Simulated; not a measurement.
## Simulated STM of W(100)-(2x1)-Br, hollow site

Wanted: filled- and empty-state images of W(100)-(2x1)-Br, hollow site.

Method: plane-wave DFT, PBE-D3(BJ), built-in PAW, in the first sound run; inputs show where later runs differ.

## (1) The starting structure

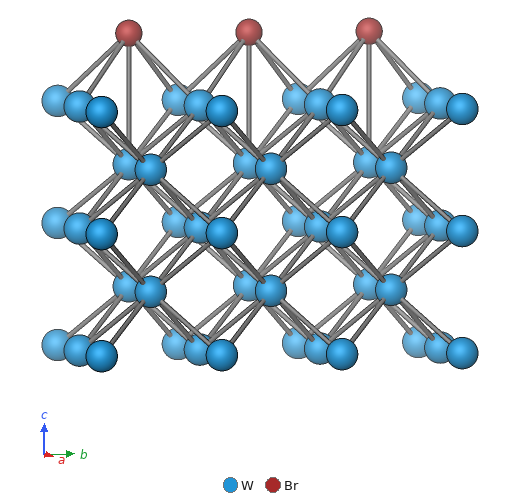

The starting structure, seen from the side, with the c axis up (tungsten blue, bromine red). 1×3×1 cells are drawn. Some periodic images of atoms are drawn too.

The cell holds 11 atoms: 10 W and 1 Br. Cell: a = 6.320 Å, b = 3.160 Å, c = 25.130 Å, α = 90.0°, β = 90.0°, γ = 90.0°. Vacuum lies along c.

Coordinates:

```cif
data_structure
_symmetry_space_group_name_H-M 'P 1'
_symmetry_Int_Tables_number 1
_cell_length_a 6.3200
_cell_length_b 3.1600
_cell_length_c 25.1304
_cell_angle_alpha 90.000
_cell_angle_beta 90.000
_cell_angle_gamma 90.000
_cell_volume 501.89
loop_
_atom_site_label
_atom_site_type_symbol
_atom_site_fract_x
_atom_site_fract_y
_atom_site_fract_z
_atom_site_occupancy
W1 W 0.00000 0.00000 0.33824 1
W2 W 0.50000 0.00000 0.33824 1
W3 W 0.25000 0.50000 0.40111 1
W4 W 0.75000 0.50000 0.40111 1
W5 W 0.00000 0.00000 0.46398 1
W6 W 0.50000 0.00000 0.46398 1
W7 W 0.25000 0.50000 0.52685 1
W8 W 0.75000 0.50000 0.52685 1
W9 W 0.00000 0.00000 0.58972 1
W10 W 0.50000 0.00000 0.58972 1
Br11 Br 0.25000 0.50000 0.66176 1
```

## (2) Relaxation

The structure is relaxed first, because levels and dipoles at a surface follow the positions of the outer atoms.

input.yaml

```yaml
crystal:
  lattice:
    - [6.32, 0.0, 0.0]
    - [0.0, 3.16, 0.0]
    - [0.0, 0.0, 25.1304408303]
  atoms:
    - { symbol: W, position: [0.0, 0.0, 0.3382352127] }
    - { symbol: W, position: [0.5, 0.0, 0.3382352127] }
    - { symbol: W, position: [0.25, 0.5, 0.4011071699] }
    - { symbol: W, position: [0.75, 0.5, 0.4011071699] }
    - { symbol: W, position: [0.0, 0.0, 0.4639791271] }
    - { symbol: W, position: [0.5, 0.0, 0.4639791271] }
    - { symbol: W, position: [0.25, 0.5, 0.5268510843] }
    - { symbol: W, position: [0.75, 0.5, 0.5268510843] }
    - { symbol: W, position: [0.0, 0.0, 0.5897230415] }
    - { symbol: W, position: [0.5, 0.0, 0.5897230415] }
    - { symbol: Br, position: [0.25, 0.5, 0.6617647873] }
kpoints:
  mp_grid: { grid: [5, 9, 1] }
hamiltonian:
  xc: pbe
  dispersion: d3bj
scf:
  occupations: { method: fermi_dirac, width: 0.1 }
  convergence: { dr2_threshold: 1.0e-08 }
efield:
  axis: 3
  dipole_correction: true
  ramp_position: 0.97
  ramp_width: 0.06
relax:
  f_tol: 0.015
  max_steps: 90
  constraints: [{ sites: [0, 1, 2, 3] }]
output:
  write_potential: true
  write_density: true
  volumetric_format: npy
```

Launch:

```sh
> dft run input.yaml --threads 4 --pin off --max-ram 6144MiB --backend cpu --events-out ev --progress --plain --runs-dir out
```

Numbers of over 12 decimals in the logs are rounded to 6 here.

Output:

```text
Engine: dft, aarch64-unknown-linux-gnu
Pseudopotentials: kind: paw
Pseudopotential: W, paw, valence charge 14, recommended cutoff 420 eV (normal), W.paw
Pseudopotential: Br, paw, valence charge 7, recommended cutoff 420 eV (normal), Br.paw
Functional definition: PBE
  parameter kappa = 0.804
  parameter beta = 0.066725
  exchange = pbe_x(kappa = kappa, mu = beta*pi^2/3)
  correlation = pbe_c(beta = beta)
Crystal: 11 atoms, lattice volume = 501.885 Å³
Basis set: ecut = 420 eV, 9837 PW (Γ), exchange–correlation on 90×48×360 points (8 copies of the dense FFT grid, shifted against one another)
Bands: 89, of which v1, the nominal top of the filled ones, is band 74 counted from 1 (73 counted from 0)
Symmetry: 4 space group operations
Space group: Pmm2 (ITA 25), of the structure as read, at distance tolerance 7.9e-5 Å
k-points: 15 of 45
Non-local potential: W, projectors of the file, l = 0: 3, l = 1: 2, l = 2: 2, l = 3: 1
Non-local potential: Br, projectors of the file, l = 0: 2, l = 1: 2, l = 2: 2
PAW form: soft (Blöchl's): semilocal exchange-correlation on the pseudo side does not see the compensation charge
PAW one-centre angular grid: W, 590 points (default); XC on 64 Gauss nodes
PAW one-centre angular grid: Br, 110 points (default); XC on 64 Gauss nodes
Initial density: superposition of atomic densities (neutral atoms: chi_scale 0, normalization atom), corrected by the library's trained network
Initial wavefunctions: pseudopotential atomic-orbital guess
Functional: x = pbe(κ = 0.804, μ = 0.219515), c = pbe(β = 0.066725)
SCF iter   1: F=—  HF=-106628.421797 eV  |F-HF|=—  |Δ(HF+E_count)|=         —  Δρ=6.62e-3  dr2=1.35e0  ethr=1.77e-3  p=0.016 e·Å  D=5.87e-3 V/Å  ΔV_dip=-0.15 eV  dr2_dipole=4.55e-1  V_vac-E_F(+/−)=4.18/4.33 eV  ⟨swp⟩=9.3  Hψ=6654  notcnv=0
efield: sawtooth ramp at fractional position 0.9700 (set: `efield.ramp_position`, or a place that a band, a saddle search or an elastic batch's reference lends), width 0.0600; the density the first Hamiltonian is built on has a dipole p = 0.016 e·Å; the dipole correction subtracts the counter field D = 5.87e-3 V/Å, which shifts the + side's vacuum level by -0.15 eV against the − side's; the planar-averaged density in the ramp window peaks in size at 2.5e-5 e/Å³
preconditioner: auto → LDOS  [metal: Δε(μ)=0.029 eV  Ē_g=4.987 eV  σ=0.100 eV  W_gap=0.07  n_scr=78 (ndim 8)  ℏωp=13.6 eV  f_vac=0.561  D(μ)=10.86/eV (n_scr^D=40)  β→1.0]
SCF iter   2: F=—  HF=-106628.401592 eV  |F-HF|=—  |Δ(HF+E_count)|=   2.02e-2  Δρ=5.13e-3  dr2=3.01e-1  ethr=9.19e-4  p=-0.003 e·Å  D=-9.59e-4 V/Å  ΔV_dip=0.02 eV  dr2_dipole=2.63e-3  V_vac-E_F(+/−)=4.28/4.26 eV  ⟨swp⟩=2.9  Hψ=2110  notcnv=0
SCF iter   3: F=—  HF=-106628.366125 eV  |F-HF|=—  |Δ(HF+E_count)|=   3.55e-2  Δρ=1.56e-3  dr2=3.92e-2  ethr=2.05e-4  p=-0.000 e·Å  D=-6.65e-5 V/Å  ΔV_dip=0.00 eV  dr2_dipole=4.04e-3  V_vac-E_F(+/−)=4.26/4.26 eV  ⟨swp⟩=2.5  Hψ=2111  notcnv=0
SCF iter   4: F=—  HF=-106628.363244 eV  |F-HF|=—  |Δ(HF+E_count)|=   2.88e-3  Δρ=2.85e-4  dr2=1.25e-3  ethr=2.67e-5  p=-0.000 e·Å  D=-9.83e-5 V/Å  ΔV_dip=0.00 eV  dr2_dipole=2.38e-4  V_vac-E_F(+/−)=4.26/4.25 eV  ⟨swp⟩=2.0  Hψ=1718  notcnv=0
SCF iter   5: F=—  HF=-106628.363269 eV  |F-HF|=—  |Δ(HF+E_count)|=   2.47e-5  Δρ=9.94e-5  dr2=6.42e-5  ethr=8.52e-7  p=-0.001 e·Å  D=-1.82e-4 V/Å  ΔV_dip=0.00 eV  dr2_dipole=7.28e-11  V_vac-E_F(+/−)=4.25/4.25 eV  ⟨swp⟩=2.3  Hψ=1919  notcnv=0
SCF iter   6: F=—  HF=-106628.363287 eV  |F-HF|=—  |Δ(HF+E_count)|=   1.84e-5  Δρ=3.88e-5  dr2=1.44e-5  ethr=4.37e-8  p=-0.000 e·Å  D=-8.11e-5 V/Å  ΔV_dip=0.00 eV  dr2_dipole=5.52e-7  V_vac-E_F(+/−)=4.25/4.25 eV  ⟨swp⟩=3.1  Hψ=2825  notcnv=0
SCF iter   7: F=—  HF=-106628.363296 eV  |F-HF|=—  |Δ(HF+E_count)|=   8.50e-6  Δρ=1.07e-5  dr2=9.92e-7  ethr=9.79e-9  p=-0.000 e·Å  D=-2.30e-5 V/Å  ΔV_dip=0.00 eV  dr2_dipole=6.36e-8  V_vac-E_F(+/−)=4.25/4.25 eV  ⟨swp⟩=2.1  Hψ=1891  notcnv=0
SCF iter   8: F=—  HF=-106628.363259 eV  |F-HF|=—  |Δ(HF+E_count)|=   3.67e-5  Δρ=4.17e-6  dr2=2.05e-7  ethr=6.75e-10  p=0.000 e·Å  D=1.51e-5 V/Å  ΔV_dip=-0.00 eV  dr2_dipole=4.59e-9  V_vac-E_F(+/−)=4.25/4.25 eV  ⟨swp⟩=3.1  Hψ=2690  notcnv=0
SCF iter   9: F=—  HF=-106628.363259 eV  |F-HF|=—  |Δ(HF+E_count)|=   8.07e-8  Δρ=1.55e-6  dr2=2.79e-8  ethr=1.40e-10  p=0.000 e·Å  D=3.02e-5 V/Å  ΔV_dip=-0.00 eV  dr2_dipole=1.72e-10  V_vac-E_F(+/−)=4.25/4.25 eV  ⟨swp⟩=2.2  Hψ=2023  notcnv=0
SCF iter  10: F=-106628.363259 eV  HF=-106628.363259 eV  |F-HF|=8.88e-10  |Δ(HF+E_count)|=   2.24e-8  Δρ=5.52e-7  dr2=4.08e-9  ethr=6.80e-12  p=0.000 e·Å  D=4.10e-5 V/Å  ΔV_dip=-0.00 eV  dr2_dipole=1.46e-11  V_vac-E_F(+/−)=4.25/4.25 eV  ⟨swp⟩=11.1  Hψ=10074  notcnv=0
SCF 1 converged in 10 iterations: F = -106628.363259 eV  dr2 = 4.08e-9
  greatest PAW one-centre occupation: 1.000 electrons in one spin orbital (limit 2), on the W atom at site 1 (counted from 0), in its partial waves of l = 0
relax step   1: F+E_penalty+E_count = -106628.36325911 eV  Δ(F+E_penalty+E_count) = +0.000e0 eV  max|allowed force component| = 9.739e-1 eV/Å  Δτ_max = 0.0000 Å  (10 SCF iters, accepted)
Initial density: handed on by an earlier stage of this run
Initial wavefunctions: those handed on with the density
iter 1 solved again at ethr=1.14e-3 eV; its pass at ethr=3.10e-3 eV (dr2=1.68e0 eV) is discarded
SCF iter   1: F=—  HF=-106628.671148 eV  |F-HF|=—  |Δ(HF+E_count)|=         —  Δρ=1.07e-2  dr2=1.74e0  ethr=1.14e-3  p=0.000 e·Å  D=4.09e-5 V/Å  ΔV_dip=-0.00 eV  dr2_dipole=3.42e-1  V_vac-E_F(+/−)=4.26/4.26 eV  ⟨swp⟩=2.0  Hψ=5539  notcnv=0
efield: sawtooth ramp at fractional position 0.9700 (set: `efield.ramp_position`, or a place that a band, a saddle search or an elastic batch's reference lends), width 0.0600; the density the first Hamiltonian is built on has a dipole p = 0.000 e·Å; the dipole correction subtracts the counter field D = 4.09e-5 V/Å, which shifts the + side's vacuum level by -0.00 eV against the − side's; the planar-averaged density in the ramp window peaks in size at 1.7e-6 e/Å³
preconditioner: auto → LDOS  [metal: Δε(μ)=0.005 eV  Ē_g=5.084 eV  σ=0.100 eV  W_gap=0.01  n_scr=78 (ndim 8)  ℏωp=13.6 eV  f_vac=0.565  D(μ)=9.77/eV (n_scr^D=40)  β→1.0]
SCF iter   2: F=—  HF=-106628.611146 eV  |F-HF|=—  |Δ(HF+E_count)|=   6.00e-2  Δρ=5.98e-3  dr2=7.66e-1  ethr=1.14e-3  p=-0.004 e·Å  D=-1.57e-3 V/Å  ΔV_dip=0.04 eV  dr2_dipole=5.61e-2  V_vac-E_F(+/−)=4.27/4.23 eV  ⟨swp⟩=3.3  Hψ=2680  notcnv=0
[...]
SCF iter   8: F=—  HF=-106628.639491 eV  |F-HF|=—  |Δ(HF+E_count)|=   7.55e-8  Δρ=1.81e-6  dr2=2.78e-8  ethr=2.14e-10  p=0.000 e·Å  D=2.22e-5 V/Å  ΔV_dip=-0.00 eV  dr2_dipole=5.86e-10  V_vac-E_F(+/−)=4.24/4.24 eV  ⟨swp⟩=2.7  Hψ=2146  notcnv=0
SCF iter   9: F=-106628.639491 eV  HF=-106628.639491 eV  |F-HF|=8.11e-9  |Δ(HF+E_count)|=   3.45e-8  Δρ=5.47e-7  dr2=4.02e-9  ethr=6.80e-12  p=0.000 e·Å  D=1.56e-5 V/Å  ΔV_dip=-0.00 eV  dr2_dipole=1.37e-10  V_vac-E_F(+/−)=4.24/4.24 eV  ⟨swp⟩=11.4  Hψ=10205  notcnv=0
SCF 3 converged in 9 iterations: F = -106628.639491 eV  dr2 = 4.02e-9
relax step   3: F+E_penalty+E_count = -106628.63949077 eV  Δ(F+E_penalty+E_count) = -1.155e-1 eV  max|allowed force component| = 3.336e-1 eV/Å  Δτ_max = 0.0525 Å  (9 SCF iters, accepted)
[...]
relax step   4: F+E_penalty+E_count = -106628.65440006 eV  Δ(F+E_penalty+E_count) = -1.491e-2 eV  max|allowed force component| = 1.702e-1 eV/Å  Δτ_max = 0.0423 Å  (9 SCF iters, accepted)
[...]
relax step   5: F+E_penalty+E_count = -106628.65665374 eV  Δ(F+E_penalty+E_count) = -2.254e-3 eV  max|allowed force component| = 2.571e-2 eV/Å  Δτ_max = 0.0162 Å  (8 SCF iters, accepted)
SCF iter   1: F=—  HF=-106628.656849 eV  |F-HF|=—  |Δ(HF+E_count)|=         —  Δρ=1.46e-4  dr2=3.06e-4  ethr=6.04e-6  p=0.012 e·Å  D=4.42e-3 V/Å  ΔV_dip=-0.11 eV  dr2_dipole=3.24e-5  V_vac-E_F(+/−)=4.13/4.24 eV  ⟨swp⟩=2.0  Hψ=1867  notcnv=0
efield: sawtooth ramp at fractional position 0.9700 (set: `efield.ramp_position`, or a place that a band, a saddle search or an elastic batch's reference lends), width 0.0600; the density the first Hamiltonian is built on has a dipole p = 0.012 e·Å; the dipole correction subtracts the counter field D = 4.42e-3 V/Å, which shifts the + side's vacuum level by -0.11 eV against the − side's; the planar-averaged density in the ramp window peaks in size at 9.0e-7 e/Å³
preconditioner: auto → LDOS  [metal: Δε(μ)=0.017 eV  Ē_g=5.058 eV  σ=0.100 eV  W_gap=0.04  n_scr=78 (ndim 8)  ℏωp=13.6 eV  f_vac=0.563  D(μ)=9.14/eV (n_scr^D=40)  β→1.0]
SCF iter   2: F=—  HF=-106628.656829 eV  |F-HF|=—  |Δ(HF+E_count)|=   2.02e-5  Δρ=8.83e-5  dr2=1.39e-4  ethr=2.08e-7  p=0.012 e·Å  D=4.51e-3 V/Å  ΔV_dip=-0.11 eV  dr2_dipole=5.09e-7  V_vac-E_F(+/−)=4.12/4.24 eV  ⟨swp⟩=2.5  Hψ=2065  notcnv=0
SCF iter   3: F=—  HF=-106628.656816 eV  |F-HF|=—  |Δ(HF+E_count)|=   1.26e-5  Δρ=3.52e-5  dr2=2.90e-5  ethr=9.48e-8  p=0.012 e·Å  D=4.48e-3 V/Å  ΔV_dip=-0.11 eV  dr2_dipole=5.37e-7  V_vac-E_F(+/−)=4.12/4.24 eV  ⟨swp⟩=2.3  Hψ=1874  notcnv=0
SCF iter   4: F=—  HF=-106628.656813 eV  |F-HF|=—  |Δ(HF+E_count)|=   3.46e-6  Δρ=5.50e-6  dr2=4.95e-7  ethr=1.97e-8  p=0.012 e·Å  D=4.49e-3 V/Å  ΔV_dip=-0.11 eV  dr2_dipole=7.40e-8  V_vac-E_F(+/−)=4.12/4.24 eV  ⟨swp⟩=2.9  Hψ=2025  notcnv=0
SCF iter   5: F=—  HF=-106628.656768 eV  |F-HF|=—  |Δ(HF+E_count)|=   4.43e-5  Δρ=2.30e-6  dr2=1.26e-7  ethr=3.37e-10  p=0.012 e·Å  D=4.49e-3 V/Å  ΔV_dip=-0.11 eV  dr2_dipole=9.07e-9  V_vac-E_F(+/−)=4.12/4.24 eV  ⟨swp⟩=3.0  Hψ=2241  notcnv=0
SCF iter   6: F=-106628.656768 eV  HF=-106628.656768 eV  |F-HF|=2.97e-9  |Δ(HF+E_count)|=   1.47e-8  Δρ=6.78e-7  dr2=6.35e-9  ethr=6.80e-12  p=0.012 e·Å  D=4.49e-3 V/Å  ΔV_dip=-0.11 eV  dr2_dipole=1.94e-10  V_vac-E_F(+/−)=4.12/4.24 eV  ⟨swp⟩=10.3  Hψ=10759  notcnv=0
SCF 6 converged in 6 iterations: F = -106628.656768 eV  dr2 = 6.35e-9
relax step   6: F+E_penalty+E_count = -106628.65676832 eV  Δ(F+E_penalty+E_count) = -1.146e-4 eV  max|allowed force component| = 1.321e-3 eV/Å  Δτ_max = 0.0029 Å  (6 SCF iters, accepted)
NSCF: frozen V_eff on 15 k-points
the band table was solved once a step of the walk had ended and its energy, with any forces and stress, was formed, with the checks that follow a solve (6091 applications of the Hamiltonian). They found nothing against the state; the energy, forces and stress were not computed again (output.eigenvalues in the input reference)
WARN: The output density's exchange-correlation potential varies sharply where the density is thin. Do not read a vacuum level from v_tot or v_xc, or from such a field of the output density. On a cell that repeats whose density bears no net charge and no dipole along the vacuum's axis use v_es (v_loc + v_h of the components); under efield.dipole_correction with no amplitude use v_es + v_field, which holds any externa [...]
SCF converged after 6 iterations
Free energy (F): -106628.656768 eV
Harris-Foulkes:  -106628.656768 eV  (|F-HF|=2.97e-9)
Internal energy: -106628.352993 eV  (E = F + TS)
E sigma→0 (E₀):  -106628.504881 eV
Entropy (-TS):   -0.303775 eV (-27.616 meV/atom)
Fermi energy:    4.895665 eV
Dipole field:    D = 0.004475 V/Å  (p = 0.012412 e·Å, saw-weighted, corrected)
Work function:   Φ+ = 4.1245 eV   Φ− = 4.2370 eV
Levels:          The Fermi level and band energies are counted from a zero that moves with the ramp; work functions are not
--- Per-component energies (eV) ---
  E_band       = -3283.175899
  E_kinetic    = 4617.163728
  E_local      = -187806.226260  (includes V_loc(G=0)·N_el)
  E_nonlocal   = 85.042150
  E_hartree    = 91779.351884
  E_xc         = -2921.798203
  E_vxc        = -2475.705187  (∫ρ·V_xc dr)
  E_paw        = -87872.901311  (= ΣΔE_a)
  E_vpaw       = -1262.600257  (= ΣTr[D̂ρ^β])
  E_aug_tail   = -0.000588  (compensation charges beyond the density's cutoff)
  E_efield     = 0.000028  (sawtooth field / dipole correction)
  E_vefield    = 0.448807  (∫n·V_field dr)
  E_ewald      = 75496.170107
  E_disp       = -5.154528  (pairwise vdW)
  E_smearing   = -0.303775  (= −TS)
  E_closure    = 0.000000  (closes the sum)
  Σ components = -106628.656768   (vs F -106628.656768, Δ=0.00e0)
--- Forces (eV/Å), atoms counted from 1 ---
  atom   1  W      0.04570488     0.00000000     1.44791359
  atom   2  W     -0.04570488     0.00000000     1.44791359
  atom   3  W     -0.00000000     0.00000000    -1.52958202
  atom   4  W     -0.00000000     0.00000000    -1.36558397
  atom   5  W      0.00132075     0.00000000    -0.00010431
  atom   6  W     -0.00132075     0.00000000    -0.00010431
  atom   7  W     -0.00000000     0.00000000    -0.00119925
  atom   8  W      0.00000000     0.00000000     0.00043367
  atom   9  W      0.00011541     0.00000000     0.00045423
  atom  10  W     -0.00011541     0.00000000     0.00045423
  atom  11  Br    -0.00000000     0.00000000    -0.00060121
  max |Σ_I F_I| component: 5.75e-6 eV/Å
--- Band table (eV; the first three rows and the last of 15) ---
  k-point 0: bands = [... 70 lower, 4.3959, 4.5887, 4.6703, 4.8656, 4.9520, 4.9878, 5.1657, 5.2406, ... 11 higher]
  k-point 1: bands = [... 70 lower, 4.4880, 4.5072, 4.5387, 4.8669, 5.0072, 5.0656, 5.0949, 5.5317, ... 11 higher]
  k-point 2: bands = [... 70 lower, 4.2138, 4.2773, 4.5059, 4.7415, 5.3043, 5.4850, 5.6555, 5.6882, ... 11 higher]
  k-point 14: bands = [... 70 lower, 4.3265, 4.5460, 4.8949, 5.1592, 5.2608, 5.7712, 6.0250, 6.1657, ... 11 higher]
--- Relaxed structure (6 steps of the walk, 6 accepted, 0 SCFs on fresh bases) ---
  F+E_penalty+E_count = -106628.65676832 eV   max|allowed force component| = 1.321e-3 eV/Å
  atoms:
    - { symbol: W, position: [0.0, 0.0, 0.338235] }
    - { symbol: W, position: [0.500000, 0.0, 0.338235] }
    - { symbol: W, position: [0.250000, 0.500000, 0.4011071699] }
    - { symbol: W, position: [0.75, 0.500000, 0.4011071699] }
    - { symbol: W, position: [-0.00484712, 0.0, 0.463674] }
    - { symbol: W, position: [0.504847, 0.0, 0.463674] }
    - { symbol: W, position: [0.250000, 0.500000, 0.523623] }
    - { symbol: W, position: [0.75, 0.500000, 0.530162] }
    - { symbol: W, position: [0.027300, 0.0, 0.586882] }
    - { symbol: W, position: [0.472700, 0.0, 0.586882] }
    - { symbol: Br, position: [0.250000, 0.500000, 0.662812] }
```

Run time: 97 s. Hardware: 4 threads of Arm Neoverse V2, shared host; peak memory 1.4 GiB.

This run has no spin polarisation although its electron count is odd.

Step by step:

| step | energy less that of the first step (eV) | largest force component (eV/Å) |
| --- | --- | --- |
| 1 | 0.0000 | 0.9739 |
| 2 | -0.1607 | 1.2338 |
| 3 | -0.2762 | 0.3336 |
| 4 | -0.2911 | 0.1702 |
| 5 | -0.2934 | 0.0257 |
| 6 | -0.2935 | 0.0013 |

Forces are held to the 4 operations that the run works with; a distortion that breaks them can't arise in this run.

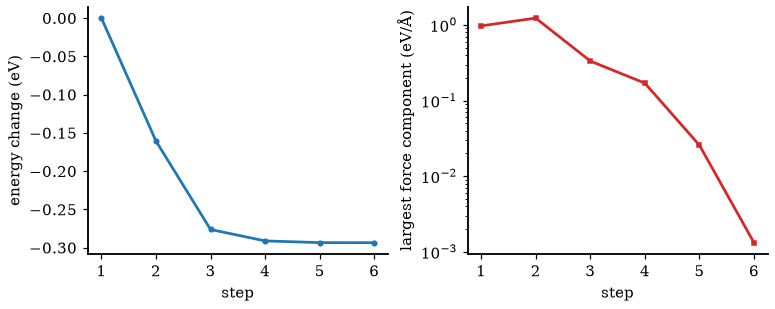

Energy and largest force along the relaxation.

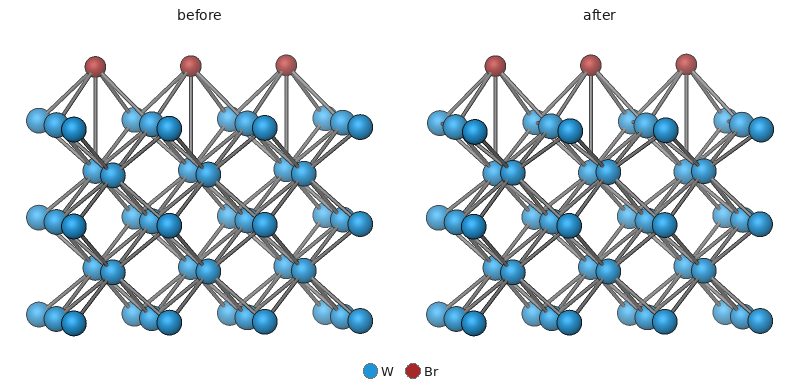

Before and after, at one scale.

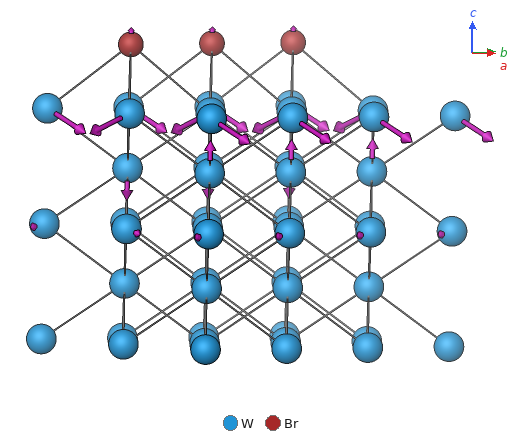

Displacements in the relaxation, exaggerated; the longest in the cell stands for 0.19 Å. 1×3×1 cells are drawn. Some periodic images of atoms are drawn too.

The atoms that moved most (Å):

| atom | dx | dy | dz | length |
| --- | --- | --- | --- | --- |
| W10 | -0.173 | 0.000 | -0.071 | 0.187 |
| W9 | 0.173 | 0.000 | -0.071 | 0.187 |
| W8 | 0.000 | 0.000 | 0.083 | 0.083 |
| W7 | 0.000 | 0.000 | -0.081 | 0.081 |
| W5 | -0.031 | 0.000 | -0.008 | 0.032 |
| W6 | 0.031 | 0.000 | -0.008 | 0.032 |
| Br11 | 0.000 | 0.000 | 0.026 | 0.026 |

Final coordinates:

```cif
data_structure
_symmetry_space_group_name_H-M 'P 1'
_symmetry_Int_Tables_number 1
_cell_length_a 6.3200
_cell_length_b 3.1600
_cell_length_c 25.1304
_cell_angle_alpha 90.000
_cell_angle_beta 90.000
_cell_angle_gamma 90.000
_cell_volume 501.89
loop_
_atom_site_label
_atom_site_type_symbol
_atom_site_fract_x
_atom_site_fract_y
_atom_site_fract_z
_atom_site_occupancy
W1 W 0.00000 0.00000 0.33824 1
W2 W 0.50000 0.00000 0.33824 1
W3 W 0.25000 0.50000 0.40111 1
W4 W 0.75000 0.50000 0.40111 1
W5 W 0.99515 0.00000 0.46367 1
W6 W 0.50485 0.00000 0.46367 1
W7 W 0.25000 0.50000 0.52362 1
W8 W 0.75000 0.50000 0.53016 1
W9 W 0.02730 0.00000 0.58688 1
W10 W 0.47270 0.00000 0.58688 1
Br11 Br 0.25000 0.50000 0.66281 1
```

This step gave:

* energy at zero smearing: -106628.5049 eV
* work function, upper face: 4.125 eV
* work function, lower face: 4.237 eV
* dipole along the normal: 0.01241 e·Å
* step between the vacuum levels: -0.1125 eV

The relaxation took 6 steps and lowered the energy by 0.29 eV; the largest force on the free atoms ends at 0.0013 eV/Å.

The work function of the upper face is 4.12 eV.

(Continued in part 2 of 3.)

[Logs are printed without paths, hosts, clocks, repeated set-up lines and the standing remarks that a program may print on its own settings, such as how far it seeks lower states.]

[Hosts, paths, dates, database ids (printed as entryN), source tags and the programs' standing remarks are cut or masked in the printed files.]
